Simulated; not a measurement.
## linear Be chain: one chain at several levels of theory

Aim: how far do the period, the moment and the conductance of the linear Be chain depend on the functional, the datasets and spin-orbit coupling, and at what cost?

Program: an electronic-structure code. Level of theory: DFT PBE, plane waves, PAW; relaxation of a chain's period, in the first sound run; inputs show where later runs differ. Results are calculated unless marked as measured.

## 1. The starting structure

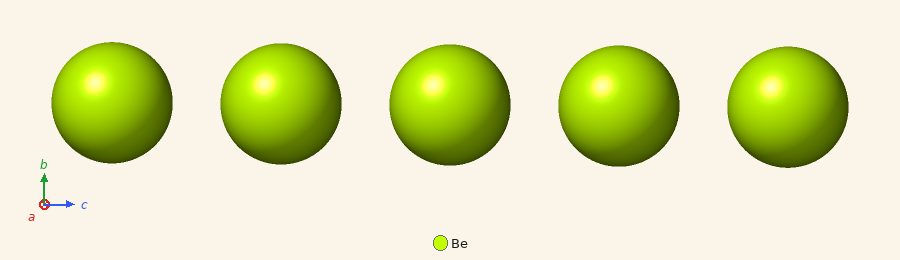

The starting structure, seen from the side, with the c axis across the page (beryllium green). 1×1×4 cells are drawn. Some periodic images of atoms are drawn too.

The cell holds 1 atom: 1 Be. Its edges and angles: a = 7.500 Å, b = 7.500 Å, c = 1.786 Å, α = 90.0°, β = 90.0°, γ = 90.0°. Vacuum lies along a and b. The structure's axis is c.

## 2. Relaxation of atoms and period, level PBE, cutoff 420 eV

Band widths follow the bond lengths, so the chain is relaxed first. The atoms and the third cell vector are free; the box across stays fixed as vacuum. Moments are seeded so that a magnetic state can form if it lies lower. A Fermi-Dirac smearing is set since the result may be a metal. The pressure printed is a third of the stress's trace over the whole box, vacuum included; only the stress along the axis is relaxed.

Contents of input.yaml:

```yaml
crystal:
  lattice:
    - [7.5, 0.0, 0.0]
    - [0.0, 7.5, 0.0]
    - [0.0, 0.0, 1.7856]
  atoms:
    - { symbol: Be, position: [0.5, 0.5, 0.0], spin: 0.5 }
magnetization:
  spin_polarized: true
kpoints:
  mp_grid: { grid: [1, 1, 45] }
scf:
  occupations: { method: fermi_dirac, width: 0.05 }
hamiltonian:
  xc: pbe
relax:
  cell: { fix: [a, b, alpha, beta, gamma] }
  max_steps: 60
```

Launch:

```
> dft run input.yaml --threads 4 --pin off --max-ram 8192MiB --backend cpu --events-out ev --progress --plain --runs-dir out
```

Numbers of over 12 decimals in the logs are rounded to 6 here.

What it wrote:

```text
Engine: dft, x86_64-unknown-linux-gnu
Pseudopotentials: kind: paw
Pseudopotential: Be, paw, valence charge 2, recommended cutoff 420 eV (normal), Be.paw
Functional definition: PBE
  parameter kappa = 0.804
  parameter beta = 0.066725
  exchange = pbe_x(kappa = kappa, mu = beta*pi^2/3)
  correlation = pbe_c(beta = beta)
Crystal: 1 atoms, lattice volume = 100.440 Å³
Basis set: ecut = 420 eV, 1925 PW (Γ), exchange–correlation on 108×108×24 points (8 copies of the dense FFT grid, shifted against one another)
Bands: 6, of which v1, the nominal top of the filled ones, is band 1 counted from 1 (0 counted from 0)
Symmetry: 16 space group operations
Space group: P4/mmm (ITA 123), of the structure as read, at distance tolerance 4.6e-5 Å
Magnetic group: BNS 123.339 (UNI 999), of the structure as read, at distance tolerance 4.6e-5 Å
k-points: 23 of 45
Non-local potential: Be, projectors of the file, l = 0: 2, l = 1: 2, l = 2: 1
PAW form: soft (Blöchl's): semilocal exchange-correlation on the pseudo side does not see the compensation charge
PAW one-centre angular grid: Be, 110 points (default); XC on 64 Gauss nodes
Initial density: superposition of atomic densities (neutral atoms: chi_scale 0, normalization atom)
Starting moments: Σ|m| = 0.5 μB on 1 of 1 site
Initial wavefunctions: pseudopotential atomic-orbital guess
Functional: x = pbe(κ = 0.804, μ = 0.219515), c = pbe(β = 0.066725)
SCF iter   1: F=—  HF=-90.398071 eV  |F-HF|=—  |Δ(HF+E_count)|=         —  Δρ=2.21e-2 (↑1.75e-2 ↓2.21e-2)  dr2=2.02e0  dr2_m=3.43e-2  M=0.004 μB ∫|m|=0.012 μB  β_m=0.30  ethr=3.10e-3  ⟨swp⟩=5.9  Hψ=3083  notcnv=0
preconditioner: auto → none  [insulator: Δε(μ)=0.378 eV  Ē_g=9.934 eV  σ=0.050 eV  W_gap=0.95  n_scr=8 (ndim 8)  ℏωp=5.2 eV  f_vac=0.490  D(μ)=0.08/eV (n_scr^D=0)  ε∞_Penn≈1.3]
SCF iter   2: F=—  HF=-89.950311 eV  |F-HF|=—  |Δ(HF+E_count)|=   4.48e-1  Δρ=1.11e-2 (↑1.02e-2 ↓1.11e-2)  dr2=5.73e-1  dr2_m=7.03e-3  M=0.117 μB ∫|m|=0.117 μB  β_m=0.30  ethr=3.10e-3  ⟨swp⟩=2.5  Hψ=876  notcnv=0  defer=28
preconditioner: auto → LDOS  [metal: Δε(μ)=0.019 eV  Ē_g=9.163 eV  σ=0.050 eV  W_gap=0.09  n_scr=8 (ndim 8)  ℏωp=5.2 eV  f_vac=0.525  D(μ)=1.29/eV (n_scr^D=8)]
spin=Collinear: LDOS preconditioning applied to the charge; magnetization (m = ρ↑ − ρ↓) channel mixes plain (no charge-response kernel on spin).
SCF iter   3: F=—  HF=-89.830781 eV  |F-HF|=—  |Δ(HF+E_count)|=   1.20e-1  Δρ=3.84e-3 (↑2.91e-3 ↓3.84e-3)  dr2=7.64e-2  dr2_m=8.79e-4  M=0.364 μB ∫|m|=0.364 μB  β_m=1.00  ethr=3.10e-3  ⟨swp⟩=2.5  Hψ=516  notcnv=0  defer=28
SCF iter   4: F=—  HF=-89.813281 eV  |F-HF|=—  |Δ(HF+E_count)|=   1.75e-2  Δρ=2.35e-3 (↑2.35e-3 ↓7.82e-4)  dr2=3.58e-3  dr2_m=1.77e-3  M=0.360 μB ∫|m|=0.360 μB  β_m=1.00  ethr=3.10e-3  ⟨swp⟩=2.8  Hψ=444  notcnv=0  defer=28
SCF iter   5: F=—  HF=-89.819993 eV  |F-HF|=—  |Δ(HF+E_count)|=   6.71e-3  Δρ=1.61e-3 (↑6.78e-4 ↓1.61e-3)  dr2=2.90e-3  dr2_m=1.02e-3  M=0.405 μB ∫|m|=0.405 μB  β_m=1.00  ethr=1.79e-4  ⟨swp⟩=2.3  Hψ=519  notcnv=0  defer=33
SCF iter   6: F=—  HF=-89.821636 eV  |F-HF|=—  |Δ(HF+E_count)|=   1.64e-3  Δρ=1.03e-3 (↑3.94e-4 ↓1.03e-3)  dr2=1.19e-3  dr2_m=3.36e-4  M=0.427 μB ∫|m|=0.427 μB  β_m=1.00  ethr=1.45e-4  ⟨swp⟩=2.1  Hψ=374  notcnv=0  defer=33
SCF iter   7: F=—  HF=-89.822060 eV  |F-HF|=—  |Δ(HF+E_count)|=   4.24e-4  Δρ=4.29e-4 (↑4.29e-4 ↓1.16e-4)  dr2=2.75e-4  dr2_m=3.19e-5  M=0.429 μB ∫|m|=0.429 μB  β_m=1.00  ethr=5.93e-5  ⟨swp⟩=2.1  Hψ=484  notcnv=0  defer=33
SCF iter   8: F=—  HF=-89.821986 eV  |F-HF|=—  |Δ(HF+E_count)|=   7.37e-5  Δρ=2.81e-4 (↑2.81e-4 ↓1.15e-4)  dr2=1.98e-4  dr2_m=7.44e-6  M=0.431 μB ∫|m|=0.431 μB  β_m=0.30  ethr=1.38e-5  ⟨swp⟩=1.9  Hψ=293  notcnv=0  defer=33
Mixer restart at iter 8: flushing history
spin-set hold released at iteration 8 (site moments contracting): the magnetisation degrees of freedom join the quasi-Newton model from the next iteration; the mixer history was flushed
SCF iter   9: F=—  HF=-89.821925 eV  |F-HF|=—  |Δ(HF+E_count)|=   6.16e-5  Δρ=2.12e-4 (↑2.12e-4 ↓9.18e-5)  dr2=1.21e-4  dr2_m=3.96e-6  M=0.431 μB ∫|m|=0.431 μB  β_m=0.65  ethr=9.92e-6  ⟨swp⟩=1.4  Hψ=263  notcnv=0  defer=33
SCF iter  10: F=—  HF=-89.821849 eV  |F-HF|=—  |Δ(HF+E_count)|=   7.60e-5  Δρ=4.09e-5 (↑4.09e-5 ↓3.39e-5)  dr2=4.17e-6  dr2_m=9.90e-8  M=0.433 μB ∫|m|=0.433 μB  β_m=0.82  ethr=6.05e-6  ⟨swp⟩=2.0  Hψ=297  notcnv=0  defer=33
SCF iter  11: F=—  HF=-89.821608 eV  |F-HF|=—  |Δ(HF+E_count)|=   2.41e-4  Δρ=1.16e-5 (↑1.05e-5 ↓1.16e-5)  dr2=2.21e-7  dr2_m=4.86e-8  M=0.434 μB ∫|m|=0.434 μB  β_m=0.91  ethr=2.09e-7  ⟨swp⟩=2.0  Hψ=455  notcnv=0  defer=33
SCF iter  12: F=—  HF=-89.821608 eV  |F-HF|=—  |Δ(HF+E_count)|=   2.83e-7  Δρ=5.73e-6 (↑3.98e-6 ↓5.73e-6)  dr2=3.59e-8  dr2_m=8.83e-9  M=0.434 μB ∫|m|=0.434 μB  β_m=0.96  ethr=5.00e-9  ⟨swp⟩=3.7  Hψ=530  notcnv=0
SCF iter  13: F=—  HF=-89.821608 eV  |F-HF|=—  |Δ(HF+E_count)|=   5.81e-8  Δρ=1.00e-6 (↑4.52e-7 ↓1.00e-6)  dr2=9.09e-10  dr2_m=2.59e-10  M=0.434 μB ∫|m|=0.434 μB  β_m=0.98  ethr=1.80e-9  ⟨swp⟩=3.2  Hψ=505  notcnv=0
SCF iter  14: F=-89.821608 eV  HF=-89.821608 eV  |F-HF|=3.60e-11  |Δ(HF+E_count)|=   1.17e-9  Δρ=9.46e-8 (↑6.00e-8 ↓9.46e-8)  dr2=8.61e-12  dr2_m=4.07e-12  M=0.434 μB ∫|m|=0.434 μB  ethr=4.54e-11  ⟨swp⟩=2.8  Hψ=478  notcnv=0
SCF 1 converged in 14 iterations: F = -89.821608 eV  dr2 = 8.61e-12
  greatest PAW one-centre occupation: 0.578 electrons in one spin orbital (limit 2), on the Be atom at site 0 (counted from 0), in its partial waves of l = 1
relax step   1: F+E_penalty+E_count = -89.82160799 eV  Δ(F+E_penalty+E_count) = +0.000e0 eV  max|allowed force component| = 0.000e0 eV/Å  Δτ_max = 0.0000 Å  P = +3.324 GPa  Ω = 100.440 Å³  fix = [a, b, alpha, beta, gamma]  reactions: a -0.010, b -0.010 GPa  (14 SCF iters, dr2 threshold 1.00e-7 eV, accepted)
Crystal: 1 atoms, lattice volume = 105.336 Å³
Basis set: ecut = 420 eV, 2031 PW (Γ), exchange–correlation on 108×108×24 points (8 copies of the dense FFT grid, shifted against one another)
Initial density: handed on by an earlier stage of this run
Starting moments: Σ|m| = 0.5 μB on 1 of 1 site; this step starts from the density that it was given
Initial wavefunctions: those handed on with the density
iter 1 solved again at ethr=5.01e-4 eV; its pass at ethr=3.10e-3 eV (dr2=1.00e-2 eV) is discarded
SCF iter   1: F=—  HF=-90.074686 eV  |F-HF|=—  |Δ(HF+E_count)|=         —  Δρ=2.06e-3 (↑2.06e-3 ↓5.84e-4)  dr2=9.62e-3  dr2_m=7.95e-4  M=0.388 μB ∫|m|=0.388 μB  β_m=0.30  ethr=5.01e-4  ⟨swp⟩=1.0  Hψ=3504  notcnv=0
[...]
SCF iter  12: F=-90.243271 eV  HF=-90.243271 eV  |F-HF|=1.99e-12  |Δ(HF+E_count)|=  3.07e-10  Δρ=4.32e-8 (↑4.32e-8 ↓2.66e-8)  dr2=1.71e-12  dr2_m=1.02e-12  M=0.095 μB ∫|m|=0.095 μB  ethr=1.00e-12  ⟨swp⟩=1.0  Hψ=756  notcnv=0
SCF 3 converged in 12 iterations: F = -90.243271 eV  dr2 = 1.71e-12
  greatest PAW one-centre occupation: 0.463 electrons in one spin orbital (limit 2), on the Be atom at site 0 (counted from 0), in its partial waves of l = 0
relax step   3: F+E_penalty+E_count = -90.24327053 eV  Δ(F+E_penalty+E_count) = -1.676e-1 eV  max|allowed force component| = 0.000e0 eV/Å  Δτ_max = 0.0000 Å  P = +1.412 GPa  Ω = 110.233 Å³  energy of the carried Pulay correction = -2.129e-4 eV  fix = [a, b, alpha, beta, gamma]  reactions: a -0.064, b -0.064 GPa  (12 SCF iters, dr2 threshold 1.00e-7 eV, accepted)
[...]
relax step   4: F+E_penalty+E_count = -90.34524456 eV  Δ(F+E_penalty+E_count) = -1.020e-1 eV  max|allowed force component| = 0.000e0 eV/Å  Δτ_max = 0.0000 Å  P = +0.658 GPa  Ω = 115.255 Å³  energy of the carried Pulay correction = -3.177e-4 eV  fix = [a, b, alpha, beta, gamma]  reactions: a -0.087, b -0.087 GPa  (9 SCF iters, dr2 threshold 1.00e-7 eV, accepted)
[...]
relax step   5: F+E_penalty+E_count = -90.38177986 eV  Δ(F+E_penalty+E_count) = -3.654e-2 eV  max|allowed force component| = 0.000e0 eV/Å  Δτ_max = 0.0000 Å  P = +0.048 GPa  Ω = 120.122 Å³  energy of the carried Pulay correction = -4.167e-4 eV  fix = [a, b, alpha, beta, gamma]  reactions: a -0.095, b -0.095 GPa  (8 SCF iters, dr2 threshold 1.00e-7 eV, accepted)
[...]
relax step   6: F+E_penalty+E_count = -90.38281929 eV  Δ(F+E_penalty+E_count) = -1.039e-3 eV  max|allowed force component| = 0.000e0 eV/Å  Δτ_max = 0.0000 Å  P = -0.053 GPa  Ω = 121.048 Å³  energy of the carried Pulay correction = -4.352e-4 eV  fix = [a, b, alpha, beta, gamma]  reactions: a -0.096, b -0.096 GPa  (6 SCF iters, dr2 threshold 1.00e-7 eV, accepted)
[...]
relax step   7: F+E_penalty+E_count = -90.38494445 eV  Δ(F+E_penalty+E_count) = -2.125e-3 eV  max|allowed force component| = 0.000e0 eV/Å  Δτ_max = 0.0000 Å  P = -0.038 GPa  Ω = 121.048 Å³  fix = [a, b, alpha, beta, gamma]  reactions: a -0.091, b -0.091 GPa  stress off target by 6.68e-2 GPa on what of the cell is left free  SCF on the basis re-selected at this cell (its energy is not comparable with the rows above)  (5 SCF iters)
[...]
relax step   8: F+E_penalty+E_count = -90.38498598 eV  Δ(F+E_penalty+E_count) = -4.153e-5 eV  max|allowed force component| = 0.000e0 eV/Å  Δτ_max = 0.0000 Å  P = -0.059 GPa  Ω = 121.249 Å³  energy of the carried Pulay correction = -3.040e-6 eV  fix = [a, b, alpha, beta, gamma]  reactions: a -0.091, b -0.091 GPa  (6 SCF iters, dr2 threshold 1.11e-8 eV, accepted)
iter 1 solved again at ethr=1.03e-6 eV; its pass at ethr=3.10e-3 eV (dr2=2.05e-5 eV) is discarded
SCF iter   1: F=—  HF=-90.384990 eV  |F-HF|=—  |Δ(HF+E_count)|=         —  Δρ=3.86e-7 (↑3.82e-7 ↓3.86e-7)  dr2=9.54e-11  dr2_m=5.80e-14  M=-0.000 μB ∫|m|=0.000 μB  β_m=0.30  ethr=1.03e-6  ⟨swp⟩=2.4  Hψ=3428  notcnv=0
eigensolver tolerance schedule: the retry pair's looser diagonalisation over-reported the residual by 215199.54 of it (diagonalisation noise at an unbounded share of the residual, at the tolerance the schedule requests for it); recorded, not acted on — ethr = c·dr2/N_el stays at c = 1.0e-1
preconditioner: auto → none  [insulator: Δε(μ)=0.408 eV  Ē_g=7.047 eV  σ=0.050 eV  W_gap=0.96  n_scr=8 (ndim 8)  ℏωp=4.8 eV  f_vac=0.559  D(μ)=0.11/eV (n_scr^D=0)  ε∞_Penn≈1.5]
SCF iter   2: F=—  HF=-90.384990 eV  |F-HF|=—  |Δ(HF+E_count)|=   5.98e-8  Δρ=2.49e-7 (↑2.49e-7 ↓2.48e-7)  dr2=2.85e-11  dr2_m=3.80e-14  M=-0.000 μB ∫|m|=0.000 μB  β_m=0.36  ethr=4.77e-12  ⟨swp⟩=3.3  Hψ=408  notcnv=0
SCF iter   3: F=—  HF=-90.384990 eV  |F-HF|=—  |Δ(HF+E_count)|=   1.09e-8  Δρ=1.61e-7 (↑1.61e-7 ↓1.60e-7)  dr2=1.15e-11  dr2_m=2.14e-14  M=-0.000 μB ∫|m|=0.000 μB  β_m=0.67  ethr=1.00e-12  ⟨swp⟩=5.0  Hψ=622  notcnv=0
SCF iter   4: F=-90.384990 eV  HF=-90.384990 eV  |F-HF|=1.79e-12  |Δ(HF+E_count)|=   1.45e-8  Δρ=5.47e-9 (↑4.82e-9 ↓5.47e-9)  dr2=3.03e-14  dr2_m=1.12e-15  M=-0.000 μB ∫|m|=0.000 μB  ethr=1.00e-12  ⟨swp⟩=6.5  Hψ=740  notcnv=0
the starting moments were not kept: the SCF closed with an absolute magnetisation of 2.6e-8 μB, where they sum to 0.5 μB in size (1 site). That is at most 0.1 of that sum. Measured as dr2_m measures the in/out step, that magnetisation stands 2.0e-16 eV from none, at or under the dr2_threshold of 1.0e-11 eV: it is no larger than a step whose dr2_m would equal this threshold.
SCF 9 converged in 4 iterations: F = -90.384990 eV  dr2 = 3.03e-14
relax step   9: F+E_penalty+E_count = -90.38498971 eV  Δ(F+E_penalty+E_count) = -3.737e-6 eV  max|allowed force component| = 0.000e0 eV/Å  Δτ_max = 0.0000 Å  P = -0.059 GPa  Ω = 121.249 Å³  fix = [a, b, alpha, beta, gamma]  reactions: a -0.091, b -0.091 GPa  stress off target by 4.54e-3 GPa on what of the cell is left free  SCF on the basis re-selected at this cell (its energy is not comparable with the rows above)  (4 SCF iters)
basis re-selected at this cell: Δ(F+E_penalty+E_count) = -3.737e-6 eV, ΔP = +0.000 GPa vs the last step (what re-selecting the basis moved, of the pressure what is left beyond the Pulay correction that the steps carried, after the strain that the cell walked since its last selection, with what the two solves' SCF thresholds leave and, on support functions, any second-order correction that the steps lacked; it is no measure of the basis error at this ecutwfc). This SCF's stress stands 4.54e-3 GPa from its target on what of the cell is left free (relax.cell.stress_tol is 5.00e-2 GPa) and its largest allowed force component is 0.00e0 eV/Å (relax.f_tol is 1.00e-2 eV/Å): [rest of the remark cut]
SCF converged after 4 iterations
Magnetization: -0.0000 μB (1.0000 up, 1.0000 down)
Absolute magnetization: 0.0000 μB (∫|ρ↑−ρ↓|, with the PAW one-centre terms)
Spin contamination: 0.0000 ħ² per cell (⟨S²⟩ above its minimum at these occupations)
Per-site moments (μB) at R_I (Å): [(-6.392260192395992e-9, 0.889160)]
Free energy (F): -90.384990 eV
Harris-Foulkes:  -90.384990 eV  (|F-HF|=1.79e-12)
Internal energy: -90.383388 eV  (E = F + TS)
E sigma→0 (E₀):  -90.384189 eV
Entropy (-TS):   -0.001602 eV (-1.602 meV/atom)
Fermi energy:    -2.366432 eV
--- Per-component energies (eV) ---
  E_band       = -9.460112
  E_kinetic    = 15.191227
  E_local      = -48.256724  (includes V_loc(G=0)·N_el)
  E_nonlocal   = 5.845363
  E_hartree    = 18.012009
  E_xc         = -16.741741
  E_vxc        = -16.730265  (∫ρ·V_xc dr)
  E_paw        = -59.634336  (= ΣΔE_a)
  E_vpaw       = -1.533732  (= ΣTr[D̂ρ^β])
  E_aug_tail   = -0.000000  (compensation charges beyond the density's cutoff)
  E_ewald      = -4.799185
  E_smearing   = -0.001602  (= −TS)
  E_closure    = 0.000000  (closes the sum)
  Σ components = -90.384990   (vs F -90.384990, Δ=0.00e0)
--- Forces (eV/Å), atoms counted from 1 ---
  atom   1  Be     0.00000000     0.00000000     0.00000000
  max |Σ_I F_I| component: 1.58e-30 eV/Å
--- Stress (GPa, compression-positive) ---
       -0.090937       0.000000       0.000000
        0.000000      -0.090937       0.000000
        0.000000       0.000000       0.004545
  P = ⅓ Tr σ = -0.0591 GPa (-0.591 kbar)
--- Relaxed structure (7 steps of the walk, 7 accepted, 2 SCFs on fresh bases) ---
  F+E_penalty+E_count = -90.38498971 eV   max|allowed force component| = 0.000e0 eV/Å   (the final SCF, on the basis selected at the relaxed cell)
  cell:  # Å, volume = 121.2491 Å³
    - [7.5, 0.0, 0.0]
    - [0.0, 7.5, 0.0]
    - [0.0, 0.0, 2.155539]
  atoms:
    - { symbol: Be, position: [0.5, 0.5, 0.0] }
```

The job ended after 8.7 s (4 threads of Intel Xeon 6975P-C (Granite Rapids), shared host; peak memory 0.37 GiB).

Relaxation path:

```csv
step,energy less that of the first step (eV),largest force component (eV/Å),pressure (GPa),volume (Å³)
1,0.0000,0.0000,3.32,100.44
2,-0.2541,0.0000,2.24,105.34
3,-0.4217,0.0000,1.41,110.23
4,-0.5236,0.0000,0.66,115.25
5,-0.5602,0.0000,0.05,120.12
6,-0.5612,0.0000,-0.05,121.05
7*,-0.5633,0.0000,-0.04,121.05
8,-0.5634,0.0000,-0.06,121.25
9*,-0.5634,0.0000,-0.06,121.25
```

Relaxation steps marked * repeat the geometry before them on a plane-wave basis chosen anew for their cell, so energy and pressure can jump there.

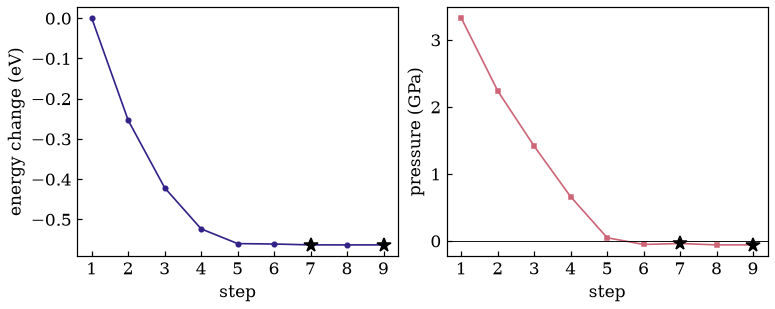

Energy and pressure along the relaxation. Stars mark steps on a basis chosen anew.

```csv
cell as run,before,after,change
c (Å),1.786,2.156,+20.7 %
```

The relaxed structure:

```xyz
1
Lattice="7.5000 0.0000 0.0000 0.0000 7.5000 0.0000 0.0000 0.0000 2.1555" Properties=species:S:1:pos:R:3
Be    3.7500    3.7500    0.0000
```

Numbers from this step:

```yaml
energy_at_zero_smearing: -90.3842 eV
cell_length_along_the_wire: 2.156 Å
```

The cell's length comes to 2.156 Å with no moment. That is +21 % against the start, more than a small adjustment.

The cell grew by 20.7 % in its periodic edges.

(Continued in part 2 of 3.)

[Logs are printed without paths, hosts, clocks, repeated set-up lines and the standing remarks that a program may print on its own settings, such as how far it seeks lower states.]

[Hosts, paths, dates, database ids (printed as entryN), source tags and the programs' standing remarks are cut or masked in the printed files.]
